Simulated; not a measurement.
# C(111) with F on 75 % of the top atoms and H on the rest: bands and core levels, part 4 of 4

Wanted: the XPS lines and the band structure of C(111) with F on 75 % of the top atoms and H on the rest.

DFT, PBE, plane-wave PAW, scalar-relativistic; PAW set soft_1.

So far, gap on the k-mesh (eV): step 2 (relaxing the atoms) 2.71; step 3 (layer-resolved bands, DOS and potential) 2.71.

## 6. Z+1 stand-in on atom 17

System of this step: H5C23NF3. The cell holds 32 atoms: 3 F, 5 H, 23 C and 1 N. Cell: a = 5.044 Å, b = 5.044 Å, c = 21.024 Å, α = 90.0°, β = 90.0°, γ = 60.0°. It derives from C. Regions: ad, 4 atoms (3 F and 1 H); L1, 4 atoms (4 C); L2, 4 atoms (4 C); L3, 4 atoms (4 C); mid, 4 atoms (1 N and 3 C); rest, 12 atoms (8 C and 4 H). Vacuum lies along c.

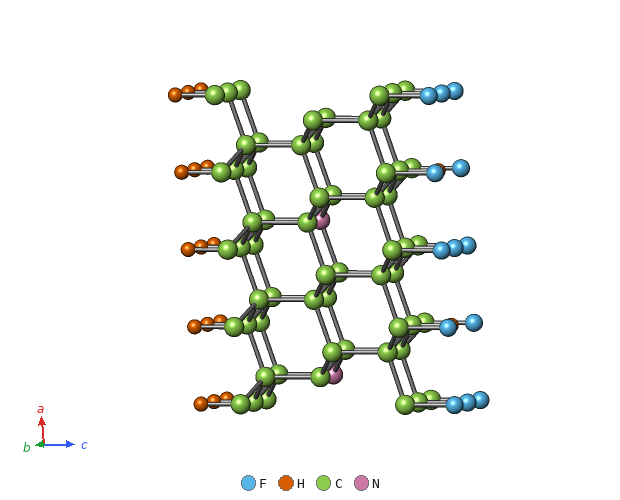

The cell of this step (fluorine blue, hydrogen orange, carbon green, nitrogen pink). 2×1×1 cells are drawn. Some periodic images of atoms are drawn too.

The same swap on atom 17.

Contents of input.yaml:

```yaml
crystal:
  lattice:
    - [5.044499777, 0.0, 0.0]
    - [2.5222498885, 4.3686649563, 0.0]
    - [0.0, 0.0, 21.0236689229]
  atoms:
    - { symbol: F, position: [-0.000112487, -0.000112487, 0.6715937728] }
    - { symbol: F, position: [0.5002249739, -0.000112487, 0.6715937728] }
    - { symbol: F, position: [-0.000112487, 0.5002249739, 0.6715937728] }
    - { symbol: H, position: [0.5, 0.5, 0.6584328733] }
    - { symbol: C, position: [0.0002943563, 0.0002943563, 0.605723401] }
    - { symbol: C, position: [0.4994112875, 0.0002943563, 0.605723401] }
    - { symbol: C, position: [0.0002943563, 0.4994112875, 0.605723401] }
    - { symbol: C, position: [0.5, 0.5, 0.6062823407] }
    - { symbol: C, position: [0.8320595354, 0.3339702323, 0.5821729604] }
    - { symbol: C, position: [0.3339702323, 0.3339702323, 0.5821729604] }
    - { symbol: C, position: [0.8333333333, 0.8333333333, 0.5820850898] }
    - { symbol: C, position: [0.3339702323, 0.8320595354, 0.5821729604] }
    - { symbol: C, position: [0.8336977959, 0.3331511021, 0.5083107811] }
    - { symbol: C, position: [0.3331511021, 0.3331511021, 0.5083107811] }
    - { symbol: C, position: [0.8333333333, 0.8333333333, 0.5082045691] }
    - { symbol: C, position: [0.3331511021, 0.8336977959, 0.5083107811] }
    - { symbol: "N", position: [0.1666666667, 0.1666666667, 0.4837213584] }
    - { symbol: C, position: [0.666596273, 0.1668074541, 0.4837897816] }
    - { symbol: C, position: [0.1668074541, 0.666596273, 0.4837897816] }
    - { symbol: C, position: [0.666596273, 0.666596273, 0.4837897816] }
    - { symbol: C, position: [0.1666666667, 0.1666666667, 0.410244859] }
    - { symbol: C, position: [0.6666666667, 0.1666666667, 0.410244859] }
    - { symbol: C, position: [0.1666666667, 0.6666666667, 0.410244859] }
    - { symbol: C, position: [0.6666666667, 0.6666666667, 0.410244859] }
    - { symbol: C, position: [0.0, 0.0, 0.385755694] }
    - { symbol: C, position: [0.5, 0.0, 0.385755694] }
    - { symbol: C, position: [0.0, 0.5, 0.385755694] }
    - { symbol: C, position: [0.5, 0.5, 0.385755694] }
    - { symbol: H, position: [0.0, 0.0, 0.332958059] }
    - { symbol: H, position: [0.5, 0.0, 0.332958059] }
    - { symbol: H, position: [0.0, 0.5, 0.332958059] }
    - { symbol: H, position: [0.5, 0.5, 0.332958059] }
kpoints:
  mp_grid: { grid: [6, 6, 1] }
scf:
  occupations: { method: fermi_dirac, width: 0.02 }
  n_extra_bands: 25
hamiltonian:
  xc: pbe
  pseudopotentials: { kind: paw, paw: { folder: soft_1 } }
output:
  forces: true
  write_potential: true
  volumetric_format: []
efield:
  axis: 3
  dipole_correction: true
```

Command:

```console
> dft run input.yaml --threads 4 --pin off --max-ram 11264MiB --backend cpu --events-out ev --progress --plain --runs-dir out
```

Numbers of over 12 decimals in the logs are rounded to 6 here.

Log:

```text
[...]
Crystal: 32 atoms, lattice volume = 463.314 Å³
Basis set: ecut = 420 eV, 9137 PW (Γ), exchange–correlation on 72×72×288 points (8 copies of the dense FFT grid, shifted against one another)
Bands: 87, of which v1, the nominal top of the filled ones, is band 62 counted from 1 (61 counted from 0)
Symmetry: 6 space group operations
[...]
k-point 1: bands = [... 58 lower, -1.3074, -1.0267, -0.6062, 3.8698, 4.1343, 4.9644, 5.3933, 5.4563, ... 21 higher]
  k-point 2: bands = [... 58 lower, -2.0527, -1.8641, -1.1725, 4.1933, 4.5389, 5.1660, 5.4435, 6.0132, ... 21 higher]
  k-point 6: bands = [... 58 lower, -2.6373, -2.1520, -1.8562, 5.4233, 5.6548, 5.7738, 5.9618, 6.0547, ... 21 higher]
[key lines of the parts left out:]
SCF converged after 15 iterations
Free energy (F): -8651.716667 eV
Fermi energy:    4.208478 eV
Dipole field:    D = -0.008227 V/Å  (p = -0.021064 e·Å, saw-weighted, corrected)
Work function:   Φ+ = 2.7928 eV   Φ− = 2.6182 eV (in doubt: plateau slope 1.1e-2 eV/Å)
```

It took 48 s on 4 threads of Intel Xeon at 2.50GHz (Skylake/Cascade Lake), shared host; peak memory 1.2 GiB; 1.7 min of CPU time.

This step gave:

- free energy: -8651.7167 eV
- energy at zero smearing: -8651.7140 eV
- smearing term TS: 0.005243 eV
- Fermi energy: 4.208 eV
- symmetry operations: 6

## 7. Shifts from the Z+1 runs

An atom with a screened core hole acts like the next element, so the difference of two such total energies is the shift between the two sites; positive is more bound. Shifts count from the last listed atom of each element.

| atom | region | replaced by | shell meant | free energy (eV) | shift (eV) |
| --- | --- | --- | --- | --- | --- |
| C8 | layer 1 | N | 1s | -8651.946 | -0.23 |
| C9 | layer 2 | N | 1s | -8651.635 | +0.08 |
| C17 | middle | N | 1s | -8651.717 | +0.00 |

The stand-in's nearest image is 5.0 Å away. The method gives no absolute levels and the same shift for every shell of an atom.

## 8. Outcome

```
ionisation potential                                           : 7.21 eV (upper face; lower face 3.51 eV)
electron affinity (Kohn–Sham)                                  : 4.49 eV (slab's lowest empty level against the upper vacuum)
C core shifts among the listed atoms, from the last listed one : -0.23 to +0.08 eV
```

In words: The valence top of C(111) with F on 75 % of the top atoms and H on the rest lies 7.21 eV (upper face; lower face 3.51 eV) below the vacuum and the lowest empty level 4.49 eV below the vacuum of the upper face. That empty level sits on the lower face (87 % of its weight), so it is a surface level and no edge of the bulk's conduction band; it lies 0.80 eV below the vacuum of that face. Only the strongest levels a point were stored, too few to count surface states. The upper face's value lies 3.69 eV above that of the hydrogen-covered lower face; the difference is the dipole step of the groups. Core shifts by the Z+1 route: C -0.23 to +0.08 eV. Among the sites run, the most bound C 1s level is that of C9 (layer 2), bonded to 4 C; the least bound, 0.31 eV shallower, that of C8 (layer 1), bonded to 3 C and 1 H. With the next element in place the extra electron enters the lowest empty band of the cell, and its attraction to the stand-in enters the order. At 21.2 eV the valence spectrum has its highest listed peaks within 10.8 eV at 3.1 eV (C 2p), 3.5 eV (C 2p), 4.2 eV (C 2p), 5.2 eV (C 2p) and 5.8 eV (C 2p). At 1486.7 eV the valence spectrum has its highest listed peaks within 26.6 eV at 8.1 eV (mixed, F 2s leading), 10.2 eV (C 2s), 14.6 eV (C 2s), 15.7 eV (C 2s) and 24.5 eV (F 2s). The shell named is the one with most of the intensity, cross sections included, not always the one with most states there. In the main run, from 1486.7 eV towards hard X-rays the F 2s share grows by 12 points, as its cross section falls more slowly with photon energy than those of the shells it gains on. The slab's own atoms span 4.6 Å, so bulk bands appear as a few quantum-well levels, and states of the two faces can mix. The program warns of density or levels in the vacuum in some of these runs, so vacuum levels and energy differences can be a little off. The affinity uses the Kohn–Sham gap, which is too small, so the true affinity is lower and the true ionisation potential usually higher.

[Logs are printed without paths, hosts, clocks, repeated set-up lines and the standing remarks that a program may print on its own settings, such as how far it seeks lower states.]

[Hosts, paths, dates, database ids (printed as entryN), source tags and the programs' standing remarks are cut or masked in the printed files.]

[Maps of the electrostatic potential energy from the program leave out the sawtooth potential of an applied field or a dipole correction, so their vacuum need not be flat; work functions include it.]
